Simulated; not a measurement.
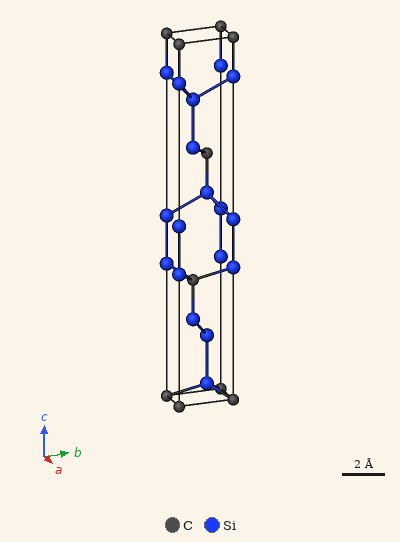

The input geometry (ball-and-stick view of the cell 3 times as large as that of the calculation, set on its symmetry axes, seen slightly off an axis). An atom can appear more than once, as a periodic image. Near neighbours in the periodic cell (some may lie outside the picture): C has 4 Si at 1.91 to 2.04 Å; Si has 4 Si at 2.23 to 2.34 Å; Si has 3 C at 2.04 Å and 1 Si at 2.34 Å; Si has 1 C at 1.91 Å and 3 Si at 2.23 Å.

Run report: Si3C, Wannier-function calculation

The run: Wannier-function calculation of Si3C (R3m, 4 atoms in the cell). Method and program: maximally localised Wannier functions of r2SCAN bands, plane waves, PAW, no spin polarisation.

The structure was built on a prototype by a generator. The geometry comes from this level: r2SCAN. It belongs to a series of runs on one base structure; here: anion p.

What the program printed
```
basis.fft_grid_basis auto: the FFT boxes are laid along the combinations [[1, -1, 0], [0, 1, 0], [0, -1, 1]] of the cell's own vectors, 3.397, 6.190 and 3.397 Å long. The dense box has 25×48×25 points. Along the cell's own vectors, as sized, it would have 48×48×48, 3.69 times as many. Of the 6 symmetry operations that the crystal satisfies within crystal.symmetry.tolerance (time reversal apart; of a slab, those that keep its plane) the dense box along the cell's own vectors carries 6, and the one as laid loses 4 of those. basis.fft_grid_basis: typed keeps the cell's own vectors: state it where this run's energies or levels are differenced outside the engine with another run's, or held beside a run that keeps those vectors. Those combinations have planes normal to reciprocal vector 3, as the cell's own vectors have. Each planar average written beside output.write_density, output.write_potential has a row for each plane of the box: 25. The volumetric files lie along those combinations, not along the cell's own vectors: a cube or XSF file states them, and fields.json those of NumPy files.
scf.n_extra_bands = 6 over 8 filled bands (N_el = 16.0): the run solves 14 bands
Engine: dft, aarch64-unknown-linux-gnu
Pseudopotentials: kind: paw
Pseudopotential: C, paw, valence charge 4, recommended cutoff 500 eV (meta_gga), C.paw
Pseudopotential: Si, paw, valence charge 4, recommended cutoff 500 eV (meta_gga), Si.paw
Functional definition: r2SCAN
  parameter k0 = 0.174
  parameter k1 = 0.065
  parameter a1 = 4.9479
  exchange = r2scan_x(k0 = k0, k1 = k1, a1 = a1)
  correlation = r2scan_c
Crystal: 4 atoms, lattice volume = 58.679 Å³
Basis set: ecut = 500 eV, 1491 PW (Γ), FFT grids on a1−a2, a2, −a2+a3, exchange–correlation on 100×192×100 points (64 copies of the dense FFT grid, shifted against one another)
Bands: 14, of which v1, the nominal top of the filled ones, is band 8 counted from 1 (7 counted from 0)
Symmetry: 6 space group operations
Space group: R3m (ITA 160), of the structure as read, at distance tolerance 3.9e-5 Å
k-points: 65 of 512 (time reversal used)
Non-local potential: C, projectors of the file, l = 0: 2, l = 1: 2, l = 2: 1
Non-local potential: Si, projectors of the file, l = 0: 2, l = 1: 2, l = 2: 2
PAW form: soft (Blöchl's): semilocal exchange-correlation on the pseudo side does not see the compensation charge
PAW frozen core: C, regenerated for the run's functional (the file was generated under x = pbe(κ = 0.804, μ = 0.2195149727645171), c = pbe(β = 0.06672455060314922))
PAW frozen core: Si, regenerated for the run's functional (the file was generated under x = pbe(κ = 0.804, μ = 0.2195149727645171), c = pbe(β = 0.06672455060314922))
PAW one-centre angular grid: C, 302 points (default); XC on 239 of its mesh's 2573 points in the sphere
PAW one-centre angular grid: Si, 302 points (default); XC on 160 Gauss nodes
Initial density: superposition of atomic densities (neutral atoms: chi_scale 0, normalization atom), corrected by the library's trained network
Initial wavefunctions: pseudopotential atomic-orbital guess
Functional: x = r2scan, c = r2scan; τ floored in thin density (d = 2e-4 eV/Å³)
SCF iter   1: F=—  HF=-2167.607902 eV  |F-HF|=—  |Δ(HF+E_count)|=         —  Δρ=5.82e-3  dr2=2.51e-2  dr2_τ=1.16e-1  ethr=1.77e-3  ⟨swp⟩=6.6  Hψ=6421  notcnv=0  defer=4
preconditioner: auto → none  [insulator: Δε(μ)=0.108 eV  Ē_g=10.826 eV  σ=0.020 eV  W_gap=0.85  n_scr=10 (ndim 8)  ℏωp=19.4 eV  f_vac=0.000  D(μ)=0.31/eV (n_scr^D=0)  ε∞_Penn≈4.2]
SCF iter   2: F=—  HF=-2167.655090 eV  |F-HF|=—  |Δ(HF+E_count)|=   4.72e-2  Δρ=3.57e-3  dr2=1.25e-2  dr2_τ=7.43e-4  ethr=1.57e-4  ⟨swp⟩=3.3  Hψ=2317  notcnv=0  defer=84
SCF iter   3: F=—  HF=-2167.652941 eV  |F-HF|=—  |Δ(HF+E_count)|=   2.15e-3  Δρ=2.14e-3  dr2=1.91e-3  dr2_τ=4.71e-5  ethr=7.81e-5  ⟨swp⟩=2.7  Hψ=1486  notcnv=0  defer=84
SCF iter   4: F=—  HF=-2167.652896 eV  |F-HF|=—  |Δ(HF+E_count)|=   4.53e-5  Δρ=3.78e-4  dr2=1.32e-4  dr2_τ=1.84e-6  ethr=1.20e-5  ⟨swp⟩=3.0  Hψ=1401  notcnv=0  defer=84
SCF iter   5: F=—  HF=-2167.652882 eV  |F-HF|=—  |Δ(HF+E_count)|=   1.42e-5  Δρ=1.23e-4  dr2=2.06e-5  dr2_τ=2.35e-7  ethr=8.25e-7  ⟨swp⟩=2.0  Hψ=1123  notcnv=0  defer=84
SCF iter   6: F=—  HF=-2167.652878 eV  |F-HF|=—  |Δ(HF+E_count)|=   3.71e-6  Δρ=4.55e-5  dr2=1.02e-6  dr2_τ=1.23e-7  ethr=1.29e-7  ⟨swp⟩=2.2  Hψ=1182  notcnv=0  defer=84
SCF iter   7: F=—  HF=-2167.652878 eV  |F-HF|=—  |Δ(HF+E_count)|=   2.34e-7  Δρ=2.50e-5  dr2=1.81e-7  dr2_τ=4.60e-9  ethr=6.40e-9  ⟨swp⟩=2.6  Hψ=1337  notcnv=0  defer=84
SCF iter   8: F=-2167.652878 eV  HF=-2167.652878 eV  |F-HF|=1.03e-8  |Δ(HF+E_count)|=   1.96e-7  Δρ=5.96e-6  dr2=9.90e-9  dr2_τ=5.22e-10  ethr=6.25e-10  ⟨swp⟩=6.7  Hψ=3384  notcnv=0
SCF 1 converged in 8 iterations: F = -2167.652878 eV  dr2 = 9.90e-9
  greatest PAW one-centre occupation: 0.661 electrons in one spin orbital (limit 2), on the Si atom at site 1 (counted from 0), in its partial waves of l = 0
```

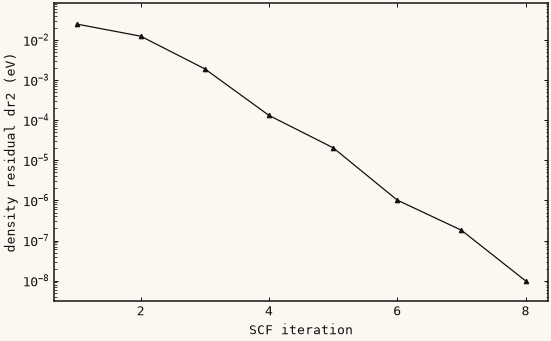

Convergence of the self-consistent field: density residual dr2 against the SCF iteration. The residual falls at every step.

```
NSCF: frozen V_eff on 73 k-points
NSCF: frozen V_eff on 34 k-points
the Wannier pass solved 34 of the 216 points of its mesh, and has the states at the others by symmetry: states obtained by the crystal's operations at points that were solved too leave a residual of 3.74e-13 eV (read by the count's bands and the next), within 5.56e-6 eV
SCF converged after 8 iterations
Free energy (F): -2167.652878 eV
Harris-Foulkes:  -2167.652878 eV  (|F-HF|=1.03e-8)
Internal energy: -2167.652213 eV  (E = F + TS)
E sigma→0 (E₀):  -2167.652546 eV
Entropy (-TS):   -0.000665 eV (-0.166 meV/atom)
Fermi energy:    8.966191 eV
--- Per-component energies (eV) ---
  E_band       = 30.099425
  E_kinetic    = 212.827019
  E_local      = -172.569261  (includes V_loc(G=0)·N_el)
  E_nonlocal   = 100.750209
  E_hartree    = 54.968446
  E_xc         = -203.304115
  E_vxc        = -216.785547  (∫ρ·V_xc dr)
  E_paw        = -1658.935201  (= ΣΔE_a)
  E_vpaw       = -13.568324  (= ΣTr[D̂ρ^β])
  E_aug_tail   = 0.000017  (compensation charges beyond the density's cutoff)
  E_vtau       = 9.508518  (kinetic-family band-sum trace: ∫τ·v_τ [+ j·A + Jᵃ·Aᵃ] dr)
  E_ewald      = -501.135255
  E_core_change = -0.254073  (= ΣΔE_core)
  E_smearing   = -0.000665  (= −TS)
  E_closure    = 0.000000  (closes the sum)
  Σ components = -2167.652878   (vs F -2167.652878, Δ=0.00e0)
--- Band table (eV; the first three rows and the last of 65) ---
  k-point 0: bands = ["-7.1853", "-3.4663", "-0.6860", "5.5300", "5.5300", "7.0567", "9.1017", "9.5960", "9.5960", "11.5934", "12.3959", "12.3959", "13.0776", "13.0776"]
  k-point 1: bands = ["-6.9651", "-3.2519", "-0.4704", "4.3220", "5.2587", "6.8192", "7.9572", "8.9033", "9.9342", "11.5724", "12.4538", "12.8970", "13.0241", "14.0492"]
  k-point 2: bands = ["-6.3330", "-2.6372", "0.0212", "2.4754", "4.7156", "5.2452", "6.2374", "7.8973", "10.3102", "11.0064", "12.6471", "13.4158", "14.0653", "15.2856"]
  k-point 64: bands = ["-6.9328", "-4.5616", "2.1948", "3.4046", "5.5436", "5.5436", "9.3048", "9.3048", "10.1525", "11.7168", "12.8467", "12.8467", "13.8499", "13.8499"]
Wannier search: line search 1 of at most 3000: gauge-dependent spread (as the search counts it) 0.4140555 Å², largest recent change 8.6e-2 Å² and fall left 2.6e-4 Å² against conv_tol 1.0e-8 Å², 0 stops escaped
```

File rho_z.tsv
```
# z_ang	rho[e/angstrom^3]
# format = dft-planar-average/11
# lattice	1.698611325	0.980693706	5.870915409
# lattice	-1.698611325	0.980693706	5.870915409
# lattice	0.000000000	-1.961387411	5.870915409
# sites	4
# site	6	1.698611325	0.980693706	5.852760805
# site	14	0.000000000	0.000000000	8.746836301
# site	14	0.000000000	0.000000000	6.408889169
# site	14	0.000000000	0.000000000	15.684735032
0.000000	3.231885e-1
0.247595	3.301522e-1
0.495191	3.316508e-1
0.742786	3.256878e-1
0.990382	3.126926e-1
1.237977	2.952343e-1
1.485573	2.763237e-1
1.733168	2.581065e-1
1.980764	2.418846e-1
2.228359	2.288290e-1
2.475954	2.202430e-1
2.723550	2.171052e-1
2.971145	2.195137e-1
3.218741	2.265102e-1
3.466336	2.363263e-1
3.713932	2.468674e-1
3.961527	2.562018e-1
4.209122	2.631001e-1
4.456718	2.676176e-1
4.704313	2.712091e-1
4.951909	2.759428e-1
5.199504	2.831449e-1
5.447100	2.925831e-1
5.694695	3.030564e-1
5.942291	3.135493e-1
```

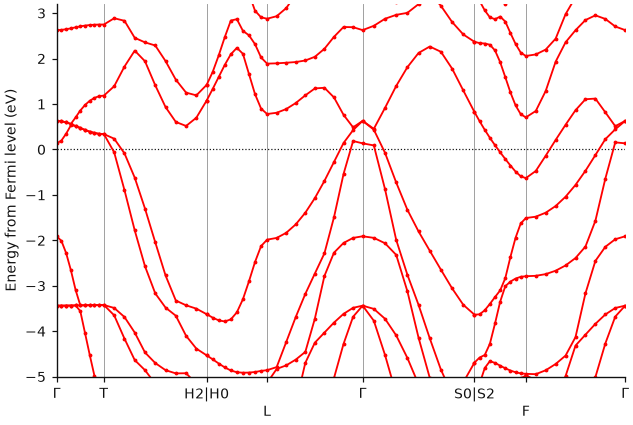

Band structure along Γ–T–H2|H0–L–Γ–S0|S2–F–Γ, with energies from the Fermi level. Bands cross the Fermi level: a metal at this level of theory.

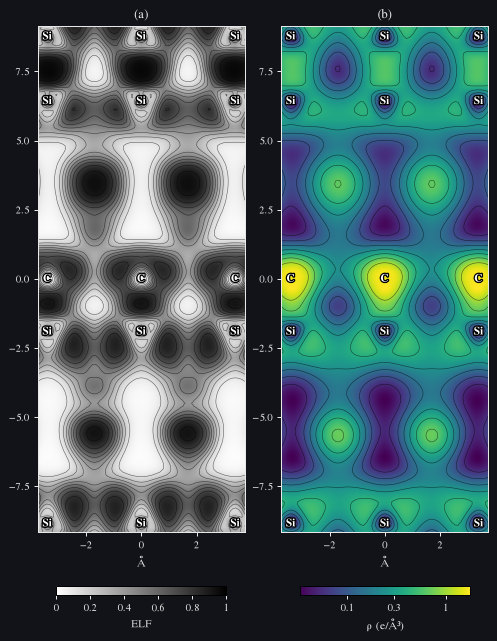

(a) ELF; (b) valence charge density (pseudo) on the (100) plane of the conventional cell. Si–C (1.91 Å): ρ is about 0.85 e/Å³ halfway; the ELF peaks at about 0.90 between the atoms (localised, shared-pair bonding). Si–Si (2.34 Å): the density is about 0.61 e/Å³ at the midpoint, a local maximum along the line; the ELF peaks at about 0.95 between the atoms, which marks a covalent bond. Away from the nuclei the density in this plane falls to 0.03 e/Å³ at its lowest. Core electrons are frozen (PAW), so the fields are smoothed inside the atomic spheres.

The run was set up as follows.

Input
```yaml
crystal:
  lattice:
    - [1.6986113246, 0.9806937055, 5.8709154094]
    - [-1.6986113246, 0.9806937055, 5.8709154094]
    - [0.0, -1.961387411, 5.8709154094]
  atoms:
    - { symbol: C, position: [0.9989692349, -0.0010307651, -0.0010307651] }
    - { symbol: Si, position: [0.4966196746, 0.4966196746, 0.4966196746] }
    - { symbol: Si, position: [0.3638779033, 0.3638779033, 0.3638779033] }
    - { symbol: Si, position: [0.8905331871, 0.8905331871, 0.8905331871] }
kpoints:
  mp_grid: { grid: [8, 8, 8] }
  band_path:
    path:
      - [[0.0, 0.0, 0.0], [-0.5, -0.5, -0.5], [-0.5, -0.1852688478795, -0.8147311521205]]
      - [[-0.1852688478795, 0.1852688478795, -0.5], [-4.386323267215e-17, 1.328342496314e-16, -0.5], [0.0, 0.0, 0.0], [-1.146352846677e-16, 0.3426344239398, -0.3426344239398]]
      - [[-0.3426344239398, 1.243105134199e-16, -0.6573655760602], [-0.5, 1.243105134199e-16, -0.5], [0.0, 0.0, 0.0]]
    npoints: 10
hamiltonian:
  xc: r2scan
scf:
  occupations: { method: fermi_dirac, width: 0.02 }
  n_extra_bands: 6
output:
  forces: false
  stress: false
  eigenvalues: true
  wannier:
    kmesh: [6, 6, 6]
    projections: [{ species: C, l: p, shell: 2 }]
    minimise: true
    write_hr: true
    conv_tol: 1.0e-08
    max_iter: 3000
  write_density: true
  write_potential: true
  elf: true
  volumetric_format: npy
```

File wannier.win
```
! dft wannier90 interface
! projections by site (counted from 0) and shell: 0 2P
! states of the run's bands (counted from 1): combinations of 1-7
! their least projectability: 0.5925
num_bands = 3
num_wann  = 3
num_iter  = 2000
conv_tol = 1e-8
conv_window = 5
guiding_centres = true
write_hr = true

begin unit_cell_cart
Ang
       1.6986113245944952       0.9806937055031782             5.8709154094
      -1.6986113245944952       0.9806937055031782             5.8709154094
                      0.0      -1.9613874110063565             5.8709154094
end unit_cell_cart

begin atoms_frac
C               0.9989692349            -0.0010307651            -0.0010307651
Si              0.4966196746             0.4966196746             0.4966196746
Si              0.3638779033             0.3638779033             0.3638779033
Si              0.8905331871             0.8905331871             0.8905331871
end atoms_frac

mp_grid = 6 6 6
```

Launch command:
```bash
dft run input.yaml --threads 4 --pin off --max-ram 3686MiB --backend cpu --events-out ev --progress --plain --runs-dir out
```

Key numbers

```tsv
quantity	value
outcome	converged
space group (tolerance 0.01 Å)	R3m (160)
electrons treated	16
free energy	−2167.6529 eV
total spread of the Wannier functions	12.918 Å²
Fermi energy	8.966 eV
band gap	none (metallic)
hardware	4 threads of Arm Neoverse V2, 24 GiB of memory available, shared host
wall time	5.8 s (CPU time 22 s)
peak memory	0.49 GiB
```
